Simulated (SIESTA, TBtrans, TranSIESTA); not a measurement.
# 1 layer of KF(001) between Na(100) leads: electron transport, first of a series, part 2 of 5

Aim: the trend of the conductance over a series that starts from 1 layer of KF(001) between Na(100) leads. The current runs along the third cell vector; the first and last atoms are layers of the leads.

SIESTA 5.4.2, TranSIESTA 5.4.2 and TBtrans 5.4.2; PBE, numerical atomic orbitals (DZP), PseudoDojo norm-conserving files converted to PSML; Green functions with half-infinite leads (the session's first sound run).

So far. Step 2 (One principal layer of the lead): SIESTA lists orbital radii in bohr. The longest on the lead's atoms, 8.81 bohr, is 4.66 Å, so two such orbitals overlap up to 9.32 Å; the nearest atoms of layers two apart are 10.91 Å apart. The projectors of the pseudopotentials let the Hamiltonian reach a little farther than the overlap.

## 3. Self-consistent junction, 0 V, 15 atoms, case layers 1

This step: PBE, numerical atomic orbitals (DZP), PseudoDojo norm-conserving files converted to PSML; open system by non-equilibrium Green functions (TranSIESTA 5.4.2).

Now the junction itself. A periodic cycle gives a start, then the density is found from Green functions with open boundaries, summed on a complex contour that starts below the deepest valence shell.

Contents of DEV.fdf:

```
SystemLabel DEV
NumberOfAtoms 15
NumberOfSpecies 3
%block ChemicalSpeciesLabel
  1 11 Na
  2 9 F
  3 19 K
%endblock ChemicalSpeciesLabel
LatticeConstant 1.0 Ang
%block LatticeVectors
  4.200000 0.000000 0.000000
  0.000000 4.200000 0.000000
  0.000000 0.000000 30.200000
%endblock LatticeVectors
AtomicCoordinatesFormat Ang
%block AtomicCoordinatesAndAtomicSpecies
  0.000000 0.000000 1.050000 1
  2.100000 2.100000 3.150000 1
  0.000000 0.000000 5.250000 1
  2.100000 2.100000 7.350000 1
  0.000000 0.000000 9.450000 1
  2.100000 2.100000 11.550000 1
  2.100000 2.100000 14.050000 2
  0.000000 0.000000 14.050000 3
  2.100000 2.100000 16.550000 1
  0.000000 0.000000 18.650000 1
  2.100000 2.100000 20.750000 1
  0.000000 0.000000 22.850000 1
  2.100000 2.100000 24.950000 1
  0.000000 0.000000 27.050000 1
  2.100000 2.100000 29.150000 1
%endblock AtomicCoordinatesAndAtomicSpecies
XC.Functional GGA
XC.Authors PBE
PAO.BasisSize DZP
PAO.EnergyShift 0.01 Ry
PAO.SplitNorm 0.15
Mesh.Cutoff 300 Ry
ElectronicTemperature 300 K
Spin non-polarized
MaxSCFIterations 200
SCF.MustConverge true
SCF.DM.Tolerance 0.002
SCF.H.Tolerance 0.03 eV
TS.SCF.DM.Tolerance 0.0001
TS.SCF.H.Tolerance 2.205e-04 Ry
SCF.Mixer.Method Pulay
SCF.Mixer.Weight 0.05
SCF.Mixer.History 10
WriteMullikenPop 1
%block kgrid.MonkhorstPack
  6 0 0 0.0
  0 6 0 0.0
  0 0 2 0.0
%endblock kgrid.MonkhorstPack
%block TS.Elecs
  Left
  Right
%endblock TS.Elecs
%block TS.Elec.Left
  HS ELEC.TSHS
  DM-init bulk
  chemical-potential Left
  semi-inf-direction -A3
  electrode-position 1
  bulk true
  Eta 0.0001 eV
  Out-of-core true
  tbt.Out-of-core false
%endblock TS.Elec.Left
%block TS.Elec.Right
  HS ELEC.TSHS
  DM-init bulk
  chemical-potential Right
  semi-inf-direction +A3
  electrode-position end -1
  bulk true
  Eta 0.0001 eV
  Out-of-core true
  tbt.Out-of-core false
%endblock TS.Elec.Right
%block TS.ChemPots
  Left
  Right
%endblock TS.ChemPots
%block TS.ChemPot.Left
  mu V/2
  contour.eq
    begin
      C-Left
      T-Left
    end
%endblock TS.ChemPot.Left
%block TS.Contour.C-Left
  part circle
  from -80.0 eV + V/2 to -10 kT + V/2
  points 40
  method g-legendre
%endblock TS.Contour.C-Left
%block TS.Contour.T-Left
  part tail
  from prev to inf
  points 10
  method g-fermi
%endblock TS.Contour.T-Left
%block TS.ChemPot.Right
  mu -V/2
  contour.eq
    begin
      C-Right
      T-Right
    end
%endblock TS.ChemPot.Right
%block TS.Contour.C-Right
  part circle
  from -80.0 eV - V/2 to -10 kT - V/2
  points 40
  method g-legendre
%endblock TS.Contour.C-Right
%block TS.Contour.T-Right
  part tail
  from prev to inf
  points 10
  method g-fermi
%endblock TS.Contour.T-Right
TS.Elecs.Neglect.Principal true
TS.Contours.Eq.Pole 2.5 eV
%block TS.Contours.nEq
  neq
%endblock TS.Contours.nEq
%block TS.Contour.nEq.neq
  part line
  from -|V|/2 - 5 kT to |V|/2 + 5 kT
  delta 0.02 eV
  method mid-rule
%endblock TS.Contour.nEq.neq
Diag.ParallelOverK true
SaveElectrostaticPotential true
DM.UseSaveDM true
SolutionMethod transiesta
TS.Voltage 0 eV
TS.SCF.dQ.Converge false
TS.Contours.nEq.Eta 0.005 eV
```

Command:

```
> OMP_NUM_THREADS=1 mpirun -n 4 siesta DEV.fdf > s0.scf0.out
```

Log:

```text
[set-up: chosen lines alone; mixer, timer, moment and ruler lines and repeats of a warning are left out throughout]
                           *  WELCOME TO SIESTA  *
reinit: Reading from file DEV.fdf
reinit: System Label: DEV
Semicore shell(s) with  8 electrons included in the valence for Na
Semicore shell(s) with  8 electrons included in the valence for K
# WARNING: This information might be incomplete!
siesta: System type = bulk
initatomlists: Number of atoms, orbitals, and projectors:     15   139   135
redata: Spin configuration                          = none
redata: Mesh Cutoff                                 =   300.0000 Ry
redata: Max. number of SCF Iter                     =      200
Total number of electrons:   133.000000
siesta: k-grid: Number of k-points = 46
Electrode: Left has very few k-points in the semi-infinite direction, at least 20 is recommended.
ts: Voltage                                         =    0.0000 Volts
ts: Electronic temperature                          =  300.000000 K
ts: Solution method                                 =    BTD
ts:           >> Electrodes <<
ts: >> Left
ts:   Semi-infinite direction for electrode         = negative wrt. E3
ts:   Chemical shift                                =    0.000000 eV
ts:   Electronic temperature                        =  300.000000 K
ts:   Bulk H, S in electrode region                 =    T
ts: >> Right
ts:   Semi-infinite direction for electrode         = positive wrt. E3
ts:   Chemical shift                                =    0.000000 eV
ts:   Electronic temperature                        =  300.000000 K
ts:   Bulk H, S in electrode region                 =    T
ts:            >> Residual contour <<
ts:    Number of poles                              =   16
ts:          >> Equilibrium contour <<
 Left principal cell is perfect!
 Right principal cell is perfect!
Attempting to read DM, EDM from TSDE file... Failed...
Attempting to read DM from file... Failed...
transiesta: Initialization run using siesta
InitMesh: MESH = 48 x 48 x 320 = 737280
InitMesh: Mesh cutoff (required, used) =   300.000   310.305 Ry
[...]
iscf     Eharris(eV)        E_KS(eV)     FreeEng(eV)     dDmax    Ef(eV) dHmax(eV)
   scf:    1   -17653.085631   -17650.734357   -17650.748716  0.791662 -3.156275  9.371694
   scf:    2   -17651.327924   -17651.041478   -17651.055926  0.026514 -3.168580  7.536780
   scf:    3   -17652.177377   -17651.715860   -17651.731197  0.079186 -3.222263  5.681994
   scf:    4   -17652.136004   -17651.978416   -17651.993819  0.039967 -3.210277  1.795636
   scf:    5   -17652.065977   -17652.041624   -17652.056817  0.024957 -3.199425  2.291325
   scf:    6   -17652.057461   -17652.059573   -17652.074800  0.020446 -3.230814  1.611210
   scf:    7   -17652.079050   -17652.088643   -17652.104058  0.050192 -3.305812  0.901311
   scf:    8   -17649.599769   -17651.099190   -17651.114768  0.085042 -3.339275  4.767244
   scf:    9   -17652.548367   -17651.984998   -17652.000499  0.077204 -3.301919  2.971582
   scf:   10   -17652.186961   -17652.119698   -17652.135290  0.033591 -3.304643  0.961430
   scf:   11   -17652.135040   -17652.130383   -17652.145925  0.006086 -3.299182  0.500107
   scf:   12   -17652.136484   -17652.134078   -17652.149625  0.005493 -3.298824  0.331264
   scf:   13   -17652.134157   -17652.134119   -17652.149662  0.001276 -3.298454  0.333323
   scf:   14   -17652.135146   -17652.134963   -17652.150513  0.003142 -3.298964  0.004343
   scf:   15   -17652.134963   -17652.134963   -17652.150514  0.000095 -3.299021  0.003164
SCF Convergence by DM+H criterion
max |DM_out - DM_in|         :     0.0000946858
max |H_out - H_in|      (eV) :     0.0031639243
SCF cycle converged after 15 iterations
[...]
*  WELCOME TO TRANSIESTA  *
[...]
transiesta: Initializing bulk DM in electrodes.
[...]
transiesta: Charge distribution, target =    133.00000
Total charge                  [Q]  :    132.97925
Device                        [D]  :     60.81525
Left                          [E1] :    35.78120
Left                 / device [C1] :     0.15953
Right                         [E2] :    35.78120
Right                / device [C2] :     0.22326
Other                         [O]  :      0.21880
Excess charge                [dQ]  : -2.07542E-02
ts-q:         D        E1        C1        E2        C2         dQ
ts-q:    60.796    35.781    -0.084    35.781     0.118 -0.388E+00
[...]
iscf     Eharris(eV)        E_KS(eV)     FreeEng(eV)     dDmax    Ef(eV) dHmax(eV)
ts-scf:    1   -20477.807603   -20482.005389   -20482.005389  0.048347 -3.299021  5.584115
ts-q:    61.459    35.781     0.470    35.781     0.285  0.994E+00
ts-scf:    2   -20477.067317   -20487.455569   -20487.455569  0.586270 -3.299021 20.766586
ts-q:    61.084    35.781     0.392    35.781     0.390  0.648E+00
ts-scf:    3   -20489.839032   -20490.052446   -20490.052446  0.411704 -3.299021  6.402523
ts-q:    60.909    35.781     0.356    35.781     0.246  0.293E+00
ts-scf:    4   -20484.458972   -20487.281448   -20487.281448  0.119803 -3.299021  6.523425
[... further lines left out ...]
ts-q:    60.829    35.781     0.197    35.781     0.239  0.457E-01
ts-scf:   17   -20485.675545   -20485.581514   -20485.581514  0.003847 -3.299021  0.826898
ts-q:    60.828    35.781     0.196    35.781     0.239  0.445E-01
ts-scf:   18   -20485.564626   -20485.573011   -20485.573011  0.000401 -3.299021  0.783905
ts-q:    60.828    35.781     0.193    35.781     0.239  0.420E-01
ts-scf:   19   -20485.536660   -20485.554752   -20485.554752  0.000852 -3.299021  0.698519
ts-q:    60.819    35.781     0.167    35.781     0.233 -0.561E-04
ts-scf:   20   -20484.869198   -20485.216916   -20485.216916  0.007288 -3.299021  0.048127
ts-q:    60.816    35.781     0.178    35.781     0.220 -0.445E-02
ts-scf:   21   -20485.152398   -20485.189103   -20485.189103  0.006571 -3.299021  0.523127
ts-q:    60.817    35.781     0.168    35.781     0.230 -0.347E-02
ts-scf:   22   -20485.200800   -20485.198008   -20485.198008  0.004903 -3.299021  0.056976
ts-q:    60.821    35.781     0.168    35.781     0.237  0.730E-02
ts-scf:   23   -20485.358121   -20485.278361   -20485.278361  0.003468 -3.299021  0.189487
ts-q:    60.818    35.781     0.167    35.781     0.232 -0.973E-03
ts-scf:   24   -20485.150272   -20485.214826   -20485.214826  0.002650 -3.299021  0.012929
ts-q:    60.818    35.781     0.168    35.781     0.231 -0.142E-02
ts-scf:   25   -20485.208150   -20485.211519   -20485.211519  0.000391 -3.299021  0.023705
ts-q:    60.818    35.781     0.166    35.781     0.233 -0.136E-02
ts-scf:   26   -20485.208077   -20485.209858   -20485.209858  0.000726 -3.299021  0.044195
ts-q:    60.818    35.781     0.168    35.781     0.232 -0.117E-02
ts-scf:   27   -20485.214213   -20485.212065   -20485.212065  0.000490 -3.299021  0.007497
ts-q:    60.818    35.781     0.167    35.781     0.232 -0.131E-02
ts-scf:   28   -20485.208811   -20485.210444   -20485.210444  0.000064 -3.299021  0.001919
SCF Convergence by DM+H criterion
max |DM_out - DM_in|         :     0.0000644125
max |H_out - H_in|      (eV) :     0.0019190724
     Q(TS) - Q(dev)          :    -0.0013082869
SCF cycle converged after 28 iterations
[...]
siesta: E_KS(eV) =           -17652.1733
[...]
Max    0.140279    constrained
[...]
Max    0.140279    constrained
[...]
transiesta: Charge distribution, target =    133.00000
Total charge                  [Q]  :    132.99869
Device                        [D]  :     60.81815
Left                          [E1] :    35.78120
Left                 / device [C1] :     0.16739
Right                         [E2] :    35.78120
Right                / device [C2] :     0.23194
Other                         [O]  :      0.21880
Excess charge                [dQ]  : -1.30829E-03
[...]
siesta: Final energy (eV):
siesta:  Band Struct. =   -4003.237963
siesta:       Kinetic =   10563.077069
siesta:       Hartree =    7822.460924
siesta:         Edftu =       0.000000
siesta:       Eso     =       0.000000
siesta:    Ext. field =       0.000000
siesta:         Exch. =   -2601.061219
siesta:         Corr. =    -151.362568
siesta:     Bulk bias =       0.000000
siesta:   Exch.-corr. =   -2752.423787
siesta:  Ion-electron =  -26731.725284
siesta:       Ion-ion =   -6553.562251
siesta:       Ekinion =       0.000000
siesta: D3 dispersion =       0.000000
siesta:         Total =  -17652.173329
ts:         E-dN  =       0.000000
ts:     Band Stru =   -1711.158959
ts:       Kinetic =    4506.670796
ts:      Ion-elec =  -23508.356125
ts:         Total =  -20485.210444
siesta:         Fermi =      -3.299021
siesta: Atomic forces (eV/Ang):
siesta:      1    0.000000   -0.000000   -0.057602
siesta:      2    0.000000    0.000000   -0.043297
siesta:      3   -0.000000   -0.000001    0.009147
siesta:      4    0.000000    0.000001    0.026192
siesta:      5    0.000000   -0.000000    0.025144
siesta:      6    0.000000    0.000000    0.082809
siesta:      7   -0.000000   -0.000000    0.000123
siesta:      8   -0.000000   -0.000001   -0.000177
siesta:      9    0.000000    0.000000   -0.140279
siesta:     10    0.000000   -0.000000    0.001383
siesta:     11    0.000000    0.000000    0.047492
siesta:     12   -0.000000   -0.000000   -0.065013
siesta:     13   -0.000000    0.000000   -0.001545
siesta:     14    0.000000    0.000000    0.025768
siesta:     15    0.000000    0.000000    0.054983
siesta: ----------------------------------------
siesta:    Tot    0.000000    0.000000   -0.034871
[...]
WARNING: BASIS_ENTHALPY and BASIS_HARRIS_ENTHALPY files are deprecated. They will be removed in future releases.
[...]
Mulliken Atomic Populations:
Atom #   charge [q] valence [e]  Species
     1     0.000001    8.999999  Na
     2     0.000143    8.999857  Na
     3    -0.003811    9.003811  Na
     4     0.029370    8.970630  Na
     5    -0.051997    9.051997  Na
     6    -0.035277    9.035277  Na
     7    -0.386993    7.386993  F
     8     0.510024    8.489976  K
     9    -0.032676    9.032676  Na
    10    -0.043401    9.043401  Na
    11     0.022500    8.977500  Na
    12    -0.007395    9.007395  Na
    13     0.001058    8.998942  Na
    14    -0.000237    9.000237  Na
    15    -0.000001    9.000001  Na
--------------------
 Total     0.001308
[...]
Job completed
Job completed
```

Run time: 41 s. Hardware: 4 MPI ranks of Arm Neoverse V2, shared host; peak memory 1 GiB.

Numbers from this step:

* orbitals: 139
* excess charge of the open region: -0.00131 e

The potential energy less E_F, planar mean oscillates, so the rows of the table below give means over windows of 2.12 Å about each position, cut where the curve ends. Its maxima inside the range that stand out by 2 % of the span (Å: eV): 2.1: 0.730, 4.2: 0.726, 6.3: 0.728, 8.4: 0.648, 10.5: 0.824, 12.7: 0.501, 15.3: 0.497, 17.6: 0.829, 19.7: 0.683, 21.7: 0.693, 23.9: 0.702, 26.0: 0.708, 28.1: 0.721. Its minima: 1.0: -3.06, 3.1: -3.03, 5.2: -2.99, 7.4: -3.09, 9.4: -3.03, 11.5: -3.33, 14.1: -14.4, 16.5: -3.37, 18.7: -2.99, 20.8: -3.07, 22.8: -3.09, 24.9: -3.06, 27.1: -3.05, 29.2: -3.06.

Electrostatic, planar mean. The potential energy less E_F, planar mean by z; means over each step:

| z (Å) | potential energy less E_F, planar mean (eV) |
| --- | --- |
| 1.06 | -0.713 |
| 3.18 | -0.714 |
| 5.30 | -0.703 |
| 7.42 | -0.757 |
| 9.54 | -0.683 |
| 11.66 | -0.974 |
| 13.78 | -5.15 |
| 15.90 | -0.952 |
| 18.02 | -0.668 |
| 20.14 | -0.753 |
| 22.26 | -0.740 |
| 24.38 | -0.753 |
| 26.50 | -0.741 |
| 28.62 | -0.725 |

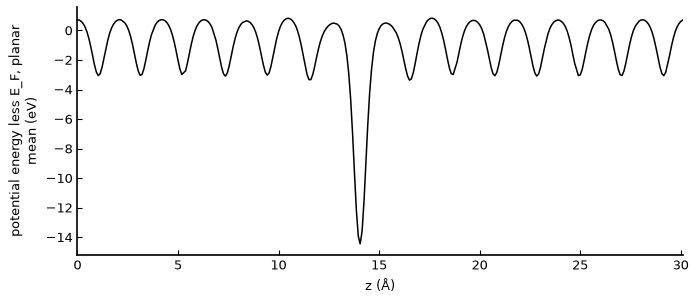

Potential energy less E_F, planar mean, plotted against z.

The open region is not held to a fixed charge; it ends 0.0013 electron under neutrality, which is small.

(Part 2 of 5 ends here.)

[Logs are printed without paths, hosts, clocks, repeated set-up lines and the standing remarks that a program may print on its own settings, such as how far it seeks lower states.]

[Hosts, paths, dates, database ids (printed as entryN), source tags and the programs' standing remarks are cut or masked in the printed files.]

[The hand estimate by Mott's formula is printed only where it lies within 25 % of the full integral.]
